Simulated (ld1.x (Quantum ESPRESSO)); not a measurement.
# Pseudopotential generation for Ag: ultrasoft, PBEsol, part 2 of 2

Aim: build the potential from the settings below, then test how well it stands in for the atom: other configurations, scattering, ghost states and the plane-wave cutoff that it needs.

ld1.x (Quantum ESPRESSO) 7.5; PBEsol, scalar-relativistic. Earlier steps stand in the parts before.

### Step 3. Testing the new file in other configurations

File Ag.test.in:

```
 &input
   title='Ag', zed=47., rel=1, dft='PBESOL', iswitch=2,
   config='[Kr] 4d8 5s0 5p0'
 /
 &test
   file_pseudo='Ag.UPF', nconf=8,
   configts(1)='4s2 4p6 4d8 5s0 5p0',
   configts(2)='4s2 4p6 4d10 5s1 5p0',
   configts(3)='4s2 4p6 4d10 5s0 5p0',
   configts(4)='4s2 4p6 4d9 5s0 5p0',
   configts(5)='4s2 4p6 4d9 5s1 5p1',
   configts(6)='4s1 4p6 4d10 5s1 5p0',
   configts(7)='4s2 4p6 4d9 5s2 5p0',
   configts(8)='4s2 4p6 4d7 5s0 5p0'
 /
```

The run is started by

```sh
$ ld1.x < Ag.test.in > Ag.test.out
```

Ag.test.out, the pseudopotential blocks, each with the warnings that came before it:

```text
     Warning: convergence not achieved
     ---------------------- Testing the pseudopotential ----------------------

     Ag
     scalar relativistic calculation

     atomic number is 47.00   valence charge is 19.00
     dft =PBESOL   lsd =0 sic =0 latt =0  beta=0.20 tr2=1.0E-14
     mesh =1237 r(mesh) =  99.46963 xmin = -7.00 dx = 0.01250

     n l     nl             e AE (Ry)        e PS (Ry)    De AE-PS (Ry)
     1 0     4S   1( 2.00)       -9.81848       -9.81847       -0.00001
     2 1     4P   1( 6.00)       -7.11152       -7.11152       -0.00000
     3 2     4D   1( 8.00)       -3.21369       -3.21370        0.00001
     2 0     5S   1( 0.00)       -2.30154       -2.30154       -0.00000
     3 1     5P   1( 0.00)       -1.72883       -1.72883       -0.00001

     eps = 2.5E-12  iter =201

     Etot =  -10622.156167 Ry,   -5311.078084 Ha, -144521.797113 eV
     Etotps =  -288.909096 Ry,    -144.454548 Ha,   -3930.808500 eV

     Ekin =      99.789895 Ry,      49.894947 Ha,    1357.710683 eV
     Encl =    -595.002838 Ry,    -297.501419 Ha,   -8095.426022 eV
     Ehrt =     208.618386 Ry,     104.309193 Ha,    2838.397734 eV
     Ecxc =     -24.999843 Ry,     -12.499921 Ha,    -340.140190 eV
     Epseu=      22.685305 Ry,      11.342652 Ha,     308.649294 eV

     ---------------------- End of pseudopotential test ----------------------

     Warning: convergence not achieved
     ---------------------- Testing the pseudopotential ----------------------

     Ag
     scalar relativistic calculation

     atomic number is 47.00   valence charge is 19.00
     dft =PBESOL   lsd =0 sic =0 latt =0  beta=0.20 tr2=1.0E-14
     mesh =1237 r(mesh) =  99.46963 xmin = -7.00 dx = 0.01250

     n l     nl             e AE (Ry)        e PS (Ry)    De AE-PS (Ry)
     1 0     4S   1( 2.00)       -6.98002       -6.98274        0.00273
     2 1     4P   1( 6.00)       -4.30063       -4.30341        0.00278
     3 2     4D   1(10.00)       -0.54776       -0.54854        0.00078
     2 0     5S   1( 1.00)       -0.32490       -0.32438       -0.00052
     3 1     5P   1( 0.00)       -0.04913       -0.04926        0.00013

     eps = 2.4E-13  iter =201

     Etot =  -10627.010055 Ry,   -5313.505027 Ha, -144587.837622 eV
     Etotps =  -293.764791 Ry,    -146.882396 Ha,   -3996.873597 eV
     dEtot_ae =      -4.853888 Ry
     dEtot_ps =      -4.855695 Ry,   Delta E=       0.001807 Ry

     Ekin =     103.730710 Ry,      51.865355 Ha,    1411.328207 eV
     Encl =    -649.699973 Ry,    -324.849987 Ha,   -8839.618456 eV
     Ehrt =     256.673308 Ry,     128.336654 Ha,    3492.218255 eV
     Ecxc =     -27.439241 Ry,     -13.719621 Ha,    -373.329899 eV
     Epseu=      22.970406 Ry,      11.485203 Ha,     312.528296 eV

     ---------------------- End of pseudopotential test ----------------------

     Warning: convergence not achieved
     ---------------------- Testing the pseudopotential ----------------------

     Ag
     scalar relativistic calculation

     atomic number is 47.00   valence charge is 19.00
     dft =PBESOL   lsd =0 sic =0 latt =0  beta=0.20 tr2=1.0E-14
     mesh =1237 r(mesh) =  99.46963 xmin = -7.00 dx = 0.01250

     n l     nl             e AE (Ry)        e PS (Ry)    De AE-PS (Ry)
     1 0     4S   1( 2.00)       -7.58383       -7.58909        0.00526  !
     2 1     4P   1( 6.00)       -4.90698       -4.91049        0.00352
     3 2     4D   1(10.00)       -1.14970       -1.15046        0.00077
     2 0     5S   1( 0.00)       -0.82558       -0.82518       -0.00041
     3 1     5P   1( 0.00)       -0.45342       -0.45315       -0.00027

     eps = 4.3E-13  iter =201

     Etot =  -10626.440783 Ry,   -5313.220392 Ha, -144580.092288 eV
     Etotps =  -293.195921 Ry,    -146.597961 Ha,   -3989.133733 eV
     dEtot_ae =      -4.284616 Ry
     dEtot_ps =      -4.286825 Ry,   Delta E=       0.002209 Ry

     Ekin =     103.356584 Ry,      51.678292 Ha,    1406.237968 eV
     Encl =    -638.173732 Ry,    -319.086866 Ha,   -8682.795961 eV
     Ehrt =     245.449605 Ry,     122.724802 Ha,    3339.512001 eV
     Ecxc =     -27.122063 Ry,     -13.561032 Ha,    -369.014470 eV
     Epseu=      23.293685 Ry,      11.646843 Ha,     316.926730 eV

     ---------------------- End of pseudopotential test ----------------------

     ---------------------- Testing the pseudopotential ----------------------

     Ag
     scalar relativistic calculation

     atomic number is 47.00   valence charge is 19.00
     dft =PBESOL   lsd =0 sic =0 latt =0  beta=0.20 tr2=1.0E-14
     mesh =1237 r(mesh) =  99.46963 xmin = -7.00 dx = 0.01250

     n l     nl             e AE (Ry)        e PS (Ry)    De AE-PS (Ry)
     1 0     4S   1( 2.00)       -8.63571       -8.63946        0.00376
     2 1     4P   1( 6.00)       -5.94656       -5.94944        0.00287
     3 2     4D   1( 9.00)       -2.12305       -2.12419        0.00114
     2 0     5S   1( 0.00)       -1.52198       -1.52180       -0.00018
     3 1     5P   1( 0.00)       -1.04282       -1.04275       -0.00007

     eps = 6.8E-15  iter = 76

     Etot =  -10624.815478 Ry,   -5312.407739 Ha, -144557.978886 eV
     Etotps =  -291.569460 Ry,    -145.784730 Ha,   -3967.004600 eV
     dEtot_ae =      -2.659311 Ry
     dEtot_ps =      -2.660364 Ry,   Delta E=       0.001053 Ry

     Ekin =     101.826445 Ry,      50.913223 Ha,    1385.419363 eV
     Encl =    -617.927836 Ry,    -308.963918 Ha,   -8407.336515 eV
     Ehrt =     227.565316 Ry,     113.782658 Ha,    3096.183855 eV
     Ecxc =     -26.147901 Ry,     -13.073951 Ha,    -355.760319 eV
     Epseu=      23.114516 Ry,      11.557258 Ha,     314.489016 eV

     ---------------------- End of pseudopotential test ----------------------

     Warning: convergence not achieved
     ---------------------- Testing the pseudopotential ----------------------

     Ag
     scalar relativistic calculation

     atomic number is 47.00   valence charge is 19.00
     dft =PBESOL   lsd =0 sic =0 latt =0  beta=0.20 tr2=1.0E-14
     mesh =1237 r(mesh) =  99.46963 xmin = -7.00 dx = 0.01250

     n l     nl             e AE (Ry)        e PS (Ry)    De AE-PS (Ry)
     1 0     4S   1( 2.00)       -7.42080       -7.42323        0.00243
     2 1     4P   1( 6.00)       -4.73019       -4.73247        0.00228
     3 2     4D   1( 9.00)       -0.92004       -0.92075        0.00071
     2 0     5S   1( 1.00)       -0.49902       -0.49860       -0.00042
     3 1     5P   1( 1.00)       -0.15307       -0.15320        0.00013

     eps = 5.3E-13  iter =201

     Etot =  -10626.377435 Ry,   -5313.188717 Ha, -144579.230389 eV
     Etotps =  -293.131521 Ry,    -146.565761 Ha,   -3988.257523 eV
     dEtot_ae =      -4.221268 Ry
     dEtot_ps =      -4.222425 Ry,   Delta E=       0.001157 Ry

     Ekin =     104.405780 Ry,      52.202890 Ha,    1420.513002 eV
     Encl =    -640.963600 Ry,    -320.481800 Ha,   -8720.754041 eV
     Ehrt =     249.267925 Ry,     124.633962 Ha,    3391.462888 eV
     Ecxc =     -26.843830 Ry,     -13.421915 Ha,    -365.228917 eV
     Epseu=      21.002204 Ry,      10.501102 Ha,     285.749545 eV

     ---------------------- End of pseudopotential test ----------------------

     ---------------------- Testing the pseudopotential ----------------------

     Ag
     scalar relativistic calculation

     atomic number is 47.00   valence charge is 19.00
     dft =PBESOL   lsd =0 sic =0 latt =0  beta=0.20 tr2=1.0E-14
     mesh =1237 r(mesh) =  99.46963 xmin = -7.00 dx = 0.01250

     n l     nl             e AE (Ry)        e PS (Ry)    De AE-PS (Ry)
     1 0     4S   1( 1.00)       -8.04958       -8.05381        0.00423
     2 1     4P   1( 6.00)       -5.34410       -5.34060       -0.00351
     3 2     4D   1(10.00)       -1.49162       -1.48960       -0.00202
     2 0     5S   1( 1.00)       -0.94714       -0.94942        0.00228
     3 1     5P   1( 0.00)       -0.53426       -0.53080       -0.00345

     eps = 7.0E-15  iter = 30

     Etot =  -10619.515223 Ry,   -5309.757611 Ha, -144485.865234 eV
     Etotps =  -286.263599 Ry,    -143.131800 Ha,   -3894.814683 eV
     dEtot_ae =       2.640944 Ry
     dEtot_ps =       2.645497 Ry,   Delta E=      -0.004552 Ry

     Ekin =     109.756839 Ry,      54.878419 Ha,    1493.317867 eV
     Encl =    -627.761120 Ry,    -313.880560 Ha,   -8541.125150 eV
     Ehrt =     238.490807 Ry,     119.245403 Ha,    3244.832728 eV
     Ecxc =     -26.385927 Ry,     -13.192964 Ha,    -358.998830 eV
     Epseu=      19.635802 Ry,       9.817901 Ha,     267.158702 eV

     ---------------------- End of pseudopotential test ----------------------

     ---------------------- Testing the pseudopotential ----------------------

     Ag
     scalar relativistic calculation

     atomic number is 47.00   valence charge is 19.00
     dft =PBESOL   lsd =0 sic =0 latt =0  beta=0.20 tr2=1.0E-14
     mesh =1237 r(mesh) =  99.46963 xmin = -7.00 dx = 0.01250

     n l     nl             e AE (Ry)        e PS (Ry)    De AE-PS (Ry)
     1 0     4S   1( 2.00)       -7.28360       -7.28229       -0.00130
     2 1     4P   1( 6.00)       -4.59249       -4.59451        0.00202
     3 2     4D   1( 9.00)       -0.78707       -0.78869        0.00162
     2 0     5S   1( 2.00)       -0.41107       -0.41047       -0.00060
     3 1     5P   1( 0.00)       -0.08764       -0.08853        0.00089

     eps = 7.2E-15  iter = 38

     Etot =  -10626.712334 Ry,   -5313.356167 Ha, -144583.786920 eV
     Etotps =  -293.465386 Ry,    -146.732693 Ha,   -3992.799989 eV
     dEtot_ae =      -4.556167 Ry
     dEtot_ps =      -4.556290 Ry,   Delta E=       0.000124 Ry

     Ekin =     103.174127 Ry,      51.587063 Ha,    1403.755507 eV
     Encl =    -643.850302 Ry,    -321.925151 Ha,   -8760.029625 eV
     Ehrt =     251.770504 Ry,     125.885252 Ha,    3425.512221 eV
     Ecxc =     -26.958517 Ry,     -13.479259 Ha,    -366.789310 eV
     Epseu=      22.398801 Ry,      11.199401 Ha,     304.751219 eV

     ---------------------- End of pseudopotential test ----------------------

     Warning: convergence not achieved
     ---------------------- Testing the pseudopotential ----------------------

     Ag
     scalar relativistic calculation

     atomic number is 47.00   valence charge is 19.00
     dft =PBESOL   lsd =0 sic =0 latt =0  beta=0.20 tr2=1.0E-14
     mesh =1237 r(mesh) =  99.46963 xmin = -7.00 dx = 0.01250

     n l     nl             e AE (Ry)        e PS (Ry)    De AE-PS (Ry)
     1 0     4S   1( 2.00)      -11.10688      -11.10021       -0.00667  !
     2 1     4P   1( 6.00)       -8.37743       -8.37157       -0.00586  !
     3 2     4D   1( 7.00)       -4.40111       -4.39739       -0.00371
     2 0     5S   1( 0.00)       -3.15075       -3.15082        0.00007
     3 1     5P   1( 0.00)       -2.49306       -2.49223       -0.00083

     eps = 9.7E-12  iter =201

     Etot =  -10618.356719 Ry,   -5309.178360 Ha, -144470.102990 eV
     Etotps =  -285.110719 Ry,    -142.555359 Ha,   -3879.128946 eV
     dEtot_ae =       3.799448 Ry
     dEtot_ps =       3.798377 Ry,   Delta E=       0.001071 Ry

     Ekin =      97.392476 Ry,      48.696238 Ha,    1325.092135 eV
     Encl =    -569.866935 Ry,    -284.933467 Ha,   -7753.434632 eV
     Ehrt =     189.218580 Ry,      94.609290 Ha,    2574.449928 eV
     Ecxc =     -23.716814 Ry,     -11.858407 Ha,    -322.683699 eV
     Epseu=      21.861975 Ry,      10.930987 Ha,     297.447322 eV

     ---------------------- End of pseudopotential test ----------------------
```

The tests as a table, with energies relative to 4s2 4p6 4d8 5s0 5p0. A star marks tests that logged a warning.

```csv
valence configuration,charge,ΔE all-electron (eV),error AE − PS (meV)
4s2 4p6 4d10 5s1 5p0 *,0,-66.041,+25
4s2 4p6 4d10 5s0 5p0 *,+1,-58.295,+30
4s2 4p6 4d9 5s0 5p0,+2,-36.182,+14
4s2 4p6 4d9 5s1 5p1 *,0,-57.433,+16
4s1 4p6 4d10 5s1 5p0,+1,35.932,-62
4s2 4p6 4d9 5s2 5p0,0,-61.990,+1.7
4s2 4p6 4d7 5s0 5p0 *,+4,51.694,+15
```

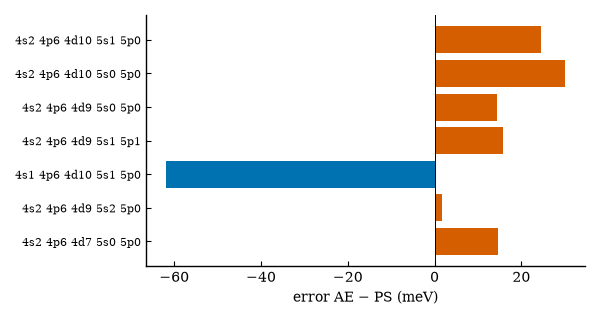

Error of the potential in each test configuration.

### Step 4. Scattering by logarithmic derivatives

Taken from the files of the generation run. The phase is arctan(r·u′/u) with u = r·R, unwrapped, with energies in Ry. A pole is an energy at which the radial function vanishes at the test radius. The pseudo phase is shifted by a multiple of π to meet the all-electron one at the reference energy. Levels narrower than the energy grid can be missing from the poles. Left out: p, d, where the overlap operator is not positive , so their phases aren't trusted. The last column is the largest difference on the grid between −1 and +1 Ry.

| channel | radius (bohr) | reference (Ry) | poles AE | poles PS | window around the reference with phases within 0.05 rad (Ry) | largest difference near zero (rad) |
| --- | --- | --- | --- | --- | --- | --- |
| s | 1.86 | -2.30 | -9.62 | -9.62 | the whole range | 0.002 |

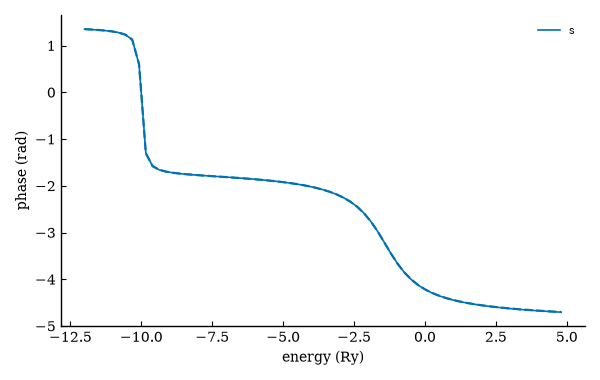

All-electron (solid) and pseudo (dashed) phases against energy.

### Step 5. Plane-wave convergence, by spherical Bessel functions

A separate test, outside the generator: the pseudo-atom's Hamiltonian at the reference potential is diagonalised in spherical Bessel functions j_l(qr) that vanish at 20 bohr, with q² up to the cutoff.

No cutoffs are read. The overlap operator is not positive in p, d (lowest eigenvalue -0.156), so the test is not defined there. The ghost test is not conclusive.

### Step 6. What came out

What follows sums up all 2 parts.

```
                                                quantity                              value
                                                 cutoffs                     not determined
                                            bound ghosts                     not determined
                            largest test error (AE − PS)  -62 meV, for 4s1 4p6 4d10 5s1 5p0
largest phase difference near zero energy, channels read                          0.002 rad
         lowest eigenvalue of the overlap (Bessel basis)                         -0.156 (p)
               density cutoff estimated by the generator                             479 Ry
```

In words: The overlap operator is not positive definite in p, d, so a plane-wave run would break down once the basis is large enough. By total energies transferability is fair: the largest error is 62 meV on 35.9 eV, for 4s1 4p6 4d10 5s1 5p0. No cutoffs are read. Ghosts could not be judged. Near zero energy the phases of the channels with partial waves that could be evaluated agree within 0.002 rad. These are tests on the free atom; a crystal test is still owed.

The calculation behind this took 3.9 s of wall time on one thread of Arm Neoverse V1. The machine was shared, so the time is rough.
